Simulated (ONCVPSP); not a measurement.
# Pseudopotential generation for F: ONCV, PBE

Aim: build the potential from the settings below, then test how well it stands in for the atom: other configurations, scattering, ghost states and the plane-wave cutoff that it needs.

Method: ONCVPSP 4.0.1, PBE, scalar-relativistic.

### Step 1. Settings

The settings as typed:

- element: fluorine (F, Z = 9)
- type: optimised norm-conserving Vanderbilt (ONCV)
- frozen core: [He]
- valence charge: 7
- reference configuration: 2s2 2p5
- partial waves: 2s: rc 0.70 bohr, ncon 5, nbas 8, qcut 8.6 1/bohr, 1 projector; 2p: rc 1.00 bohr, ncon 4, nbas 7, qcut 15.4 1/bohr, 2 projectors, debl 1.9 Ha; d scattering state at 0.06 Ha: rc 0.80 bohr, ncon 4, nbas 9, qcut 13.7 1/bohr, 2 projectors, debl 3.6 Ha
- local potential: polynomial inside 0.50 bohr (lpopt 5, dvloc0 3 Ha)
- core correction: Teter function, fcfact 5.5, rcfact 1.25

### Step 2. Generation

Input file F.dat:

```
# ATOM AND REFERENCE CONFIGURATION
# atsym  z   nc   nv     iexc    psfile
  F 9.00    1    2        4      upf
#
#   n    l    f
    1    0    2.00
    2    0    2.00
    2    1    5.00
#
# PSEUDOPOTENTIAL AND OPTIMIZATION
# lmax
    2
#
#   l,   rc,      ep,       ncon, nbas, qcut
    0    0.70    0.00    5    8    8.60
    1    1.00    0.00    4    7   15.40
    2    0.80    0.06    4    9   13.70
#
# LOCAL POTENTIAL
# lloc, lpopt,  rc(5),   dvloc0
    4    5    0.50    3.00
#
# VANDERBILT-KLEINMAN-BYLANDER PROJECTORs
# l, nproj, debl
    0    1    2.10
    1    2    1.90
    2    2    3.60
#
# MODEL CORE CHARGE
# icmod, fcfact, rcfact
    3    5.50    1.25
#
# LOG DERIVATIVE ANALYSIS
# epsh1, epsh2, depsh
   -3.00    5.00    0.02
#
# OUTPUT GRID
# rlmax, drl
    6.00    0.01
#
# TEST CONFIGURATIONS
# ncnf
    4
# nvcnf
#   n    l    f
    2
    2    0    2.00
    2    1    4.00
#
    2
    2    0    2.00
    2    1    3.00
#
    2
    2    0    2.00
    2    1    2.00
#
    2
    2    0    1.00
    2    1    5.00
#
```

Command:

```console
$ oncvpsp.x < F.dat > F.out
```

The output, F.out (without the consistency checks and plot data):

```text
ONCVPSP  (Optimized Norm-Conservinng Vanderbilt PSeudopotential)
scalar-relativistic version 4.0.1

#   n    l    f        energy (Ha)
    1    0    2.00    -2.4378532E+01
    2    0    2.00    -1.0987895E+00
    2    1    5.00    -4.0834358E-01

Reference configufation results
  iterations    20
  all-electron total energy (Ha)   -9.97443626D+01

Begin loop to  construct optimized pseudo wave functions
and semi-local pseudopoentials for all angular momenta

Calculating optimized projector #   1

 for l=   0

    Fraction of norm inside rc  0.270631
    Optimizing pswf for qcut=   8.61 a_B^-1,  ecut=  37.08 Ha
    Residual kinetic energy error=  1.13D-02 Ha

    Energy error per electron        Cutoff
         Ha          eV             Ha
         0.01000     0.27211       38.07
         0.00100     0.02721      117.50
         0.00010     0.00272      270.92
         0.00001     0.00027      326.88

   Wellstate for l =  1  n =  3
     eigenvalue =   1.4917
     asymptotic potential =   1.9917
     half-point radius =  2.2328

Calculating optimized projector #   1

 for l=   1

    Fraction of norm inside rc  0.528910
    Optimizing pswf for qcut=  15.41 a_B^-1,  ecut= 118.78 Ha
    Residual kinetic energy error=  3.55D-08 Ha

    Energy error per electron        Cutoff
         Ha          eV             Ha
         0.01000     0.27211       52.19
         0.00100     0.02721       70.04
         0.00010     0.00272       84.91
         0.00001     0.00027       96.91

Calculating optimized projector #   2

 for l=   1

    Fraction of norm inside rc  0.148997
    Optimizing pswf for qcut=  15.41 a_B^-1,  ecut= 118.78 Ha
    Residual kinetic energy error=  6.99D-08 Ha

    Energy error per electron        Cutoff
         Ha          eV             Ha
         0.01000     0.27211       50.16
         0.00100     0.02721       69.52
         0.00010     0.00272       85.68
         0.00001     0.00027       98.74

   Wellstate for l =  2  n =  3
     eigenvalue =   0.0600
     asymptotic potential =   0.5600
     half-point radius = 34.9852

   Wellstate for l =  2  n =  4
     eigenvalue =   3.6600
     asymptotic potential =   4.1600
     half-point radius =  2.3577

Calculating optimized projector #   1

 for l=   2

    Fraction of norm inside rc  0.000001
    Optimizing pswf for qcut=  13.71 a_B^-1,  ecut=  93.94 Ha
    Residual kinetic energy error=  2.38D-11 Ha

    Energy error per electron        Cutoff
         Ha          eV             Ha
         0.01000     0.27211        0.02
         0.00100     0.02721        0.12
         0.00010     0.00272        0.46
         0.00001     0.00027        1.86

Calculating optimized projector #   2

 for l=   2

    Fraction of norm inside rc  0.042714
    Optimizing pswf for qcut=  13.71 a_B^-1,  ecut=  93.94 Ha
    Residual kinetic energy error=  3.25D-06 Ha

    Energy error per electron        Cutoff
         Ha          eV             Ha
         0.01000     0.27211       23.35
         0.00100     0.02721       44.63
         0.00010     0.00272       66.79
         0.00001     0.00027       86.00

Construct Vanderbilt / Kleinmman-Bylander projectors

B matrix Hermiticity error, ll=   1
   1   2    1.4451E-04

  Orthonormal projector coefficients -5.5523E+00 -1.2605E+00

B matrix Hermiticity error, ll=   2
   1   2    1.9170E-07

  Orthonormal projector coefficients -4.1711E+00 -6.7926E-01

Model core correction analysis
  based on d2Exc/dn_idn_j

d2excae - all-electron derivatives

   -5.476619D-02   -4.676711D-02
   -4.676877D-02   -4.516663D-02

d2excps - pseudofunction derivatives with no core correction

   -5.340111D-02   -4.846235D-02
   -4.846326D-02   -4.724179D-02

rms 2nd derivative error    1.725897E-03

rmatch, rhocmatch    0.3199   21.1364

Teter function model core charge with specified parameters

d2excps - pseudofunction derivatives with core correction

   -5.391286D-02   -4.859634D-02
   -4.859762D-02   -4.717309D-02

rms 2nd derivative error    1.691513E-03

Pseudoatom total energy  -24.113216

Diagnostic tests using Vanderbilt-Kleinman-Bylander pseudopotentials
  1 or more projectors used as specified by nproj input data

   l    rcore       rmatch      e in        delta e   norm test  slope test

   0   0.7004018   0.7216675  -1.0987895  -0.0000316   0.9999994   0.9998947

   1   1.0028271   1.0332751  -0.4083436  -0.0000123   1.0000516   1.0000679
   1   1.0028271   1.0332751   1.4916564  -0.0000112   1.0001802   1.0001802

   2   0.8037126   0.8281151   0.0600000  -0.0000541   1.0001059   1.0001059
   2   0.8037126   0.8281151   3.6600000  -0.0000250   1.0001839   1.0001839

 Testing for bound ghosts
   n   l    E NL Schr. Eq   E Basis Diag.   E Cutoff

   1   0       -1.098821       -0.983872    379.82

   2   1       -0.408356       -0.380906    220.20

 Testing for highly-localized positive-energy ghosts
       l    <radius>/rc     E Basis Diag.   E Cutoff

Test configuration 0

   n   l     f        eae           eps        diff
   1   0  2.0000  -24.37853201
   2   0  2.0000   -1.09878951   -1.09882113   -3.16D-05
   2   1  5.0000   -0.40834358   -0.40835585   -1.23D-05

    Total energies and differences
      AE_ref= -9.97443626D+01  AE_tst= -9.97443626D+01  dif=  0.00D+00
      PS_ref= -2.41132161D+01  PS_tst= -2.41132161D+01  dif=  6.04D-14
      PSP excitation error= -6.04D-14

Test configuration 1

   n   l     f        eae           eps        diff
   1   0  2.0000  -25.14104769
   2   0  2.0000   -1.74146106   -1.74155135   -9.03D-05
   2   1  4.0000   -1.04032161   -1.03984724    4.74D-04

    Total energies and differences
      AE_ref= -9.97443626D+01  AE_tst= -9.90317940D+01  dif=  7.13D-01
      PS_ref= -2.41132161D+01  PS_tst= -2.34007569D+01  dif=  7.12D-01
      PSP excitation error=  1.09D-04

Test configuration 2

   n   l     f        eae           eps        diff
   1   0  2.0000  -26.10145694
   2   0  2.0000   -2.49865894   -2.49813729    5.22D-04
   2   1  3.0000   -1.80083139   -1.79828192    2.55D-03

    Total energies and differences
      AE_ref= -9.97443626D+01  AE_tst= -9.76211871D+01  dif=  2.12D+00
      PS_ref= -2.41132161D+01  PS_tst= -2.19913966D+01  dif=  2.12D+00
      PSP excitation error=  1.36D-03

Test configuration 3

   n   l     f        eae           eps        diff
   1   0  2.0000  -27.24451375
   2   0  2.0000   -3.35182559   -3.34895455    2.87D-03
   2   1  2.0000   -2.67390524   -2.66566900    8.24D-03

    Total energies and differences
      AE_ref= -9.97443626D+01  AE_tst= -9.53928083D+01  dif=  4.35D+00
      PS_ref= -2.41132161D+01  PS_tst= -1.97679044D+01  dif=  4.35D+00
      PSP excitation error=  6.24D-03

Test configuration 4

   n   l     f        eae           eps        diff
   1   0  2.0000  -25.14260214
   2   0  1.0000   -1.74771231   -1.74736753    3.45D-04
   2   1  5.0000   -1.04486635   -1.04510711   -2.41D-04

    Total energies and differences
      AE_ref= -9.97443626D+01  AE_tst= -9.83297974D+01  dif=  1.41D+00
      PS_ref= -2.41132161D+01  PS_tst= -2.26987730D+01  dif=  1.41D+00
      PSP excitation error=  1.22D-04
```

It took 3.6 s on 1 thread, shared host.

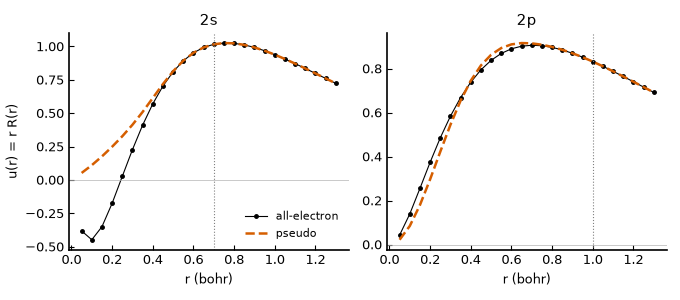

All-electron and pseudo partial waves (2s, 2p), with the matching radii dotted. The curves join 26 sampled radii.

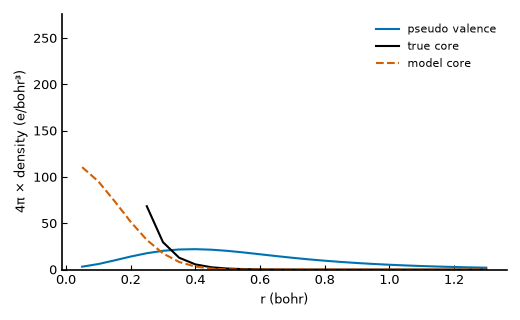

Valence density, true core and model core. The true core is left out near the nucleus, where the program caps it.

### Step 3. Transferability, from the output's test configurations

Energies count from the reference configuration 2s2 2p5; the error is all-electron less pseudo.

```csv
valence configuration,charge,ΔE all-electron (eV),error AE − PS (meV)
2s2 2p4,+1,19.390,+3.0
2s2 2p3,+2,57.775,+37
2s2 2p2,+3,118.412,+170
2s1 2p5,+1,38.492,+3.3
```

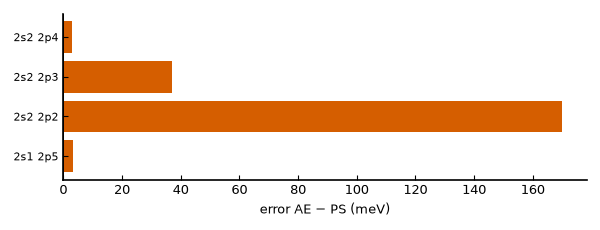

Error of the potential in each test configuration.

### Step 4. Does it scatter like the atom?

Taken from the files of the generation run. The phase is arctan(r·R′/R) of the radial function R, unwrapped, with energies in Ha. A pole is an energy at which the radial function vanishes at the test radius. The pseudo phase is shifted by a multiple of π to meet the all-electron one at the reference energy. Levels narrower than the energy grid can be missing from the poles. The last column is the largest difference on the grid between −0.5 and +0.5 Ha.

| channel | radius (bohr) | reference (Ha) | poles AE | poles PS | window around the reference with phases within 0.05 rad (Ha) | largest difference near zero (rad) |
| --- | --- | --- | --- | --- | --- | --- |
| s | 0.71 | -1.10 | none | none | the whole range | 0.002 |
| p | 1.01 | -0.41 | 2.07 | 2.07 | the whole range | 0.000 |
| d | 0.81 | 0.06 | none | none | the whole range | 0.000 |

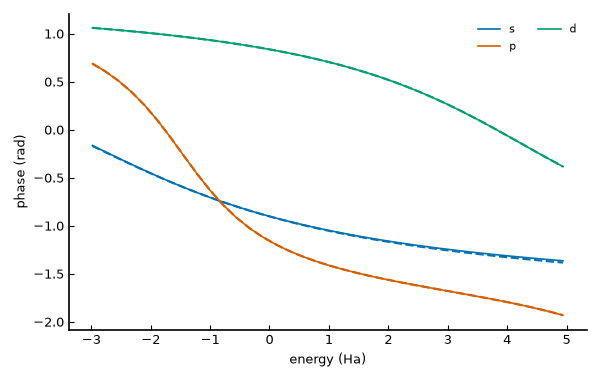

All-electron (solid) and pseudo (dashed) phases against energy.

### Step 5. Plane-wave cutoff and ghosts

Read off the output, the cutoffs (Ha) at which the residual kinetic energy of the hardest occupied pseudo-wave falls to 1 and 0.1 mHa per electron: 118 Ha and 271 Ha.

The program's own ghost test: no bound ghost flagged; no localised positive-energy state flagged.

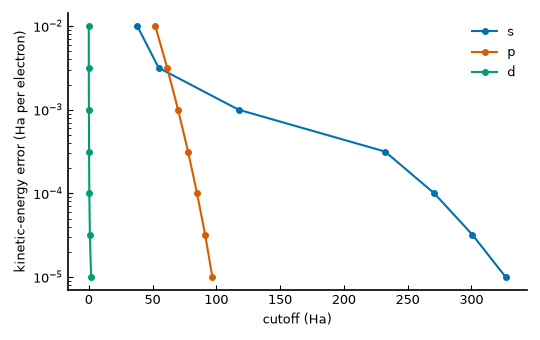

Convergence profile of the first projector's wave in each channel.

### Step 6. Summary of results

| quantity | value |
| --- | --- |
| cutoffs for 1 and 0.1 mHa per electron, occupied waves | 118 Ha and 271 Ha |
| bound ghosts | none found |
| GHOST(+) flags | none at low energy |
| largest test error (AE − PS) | +170 meV, for 2s2 2p2 |
| largest phase difference near zero energy, channels read | 0.002 rad |
| rms error of d²Exc/dn², without and with the model core | 1.73 and 1.69 mHa |

**Reading.** The worst unpolarised test, 2s2 2p2, is off by 170 meV on 118.4 eV; by total energies transferability rates as fair for so large an energy. That test lies far up in energy; among those under 40 eV, nearer to bonding, the largest error is 3.3 meV. It counts as very hard, with 118 Ha needed at the looser tolerance. At the looser tolerance the 2s wave is the slowest; 2p needs 70 Ha. It is free of bound ghosts as far as tested. Near zero energy the phases of the channels with partial waves agree within 0.002 rad. All of this concerns the isolated atom, not yet a solid.
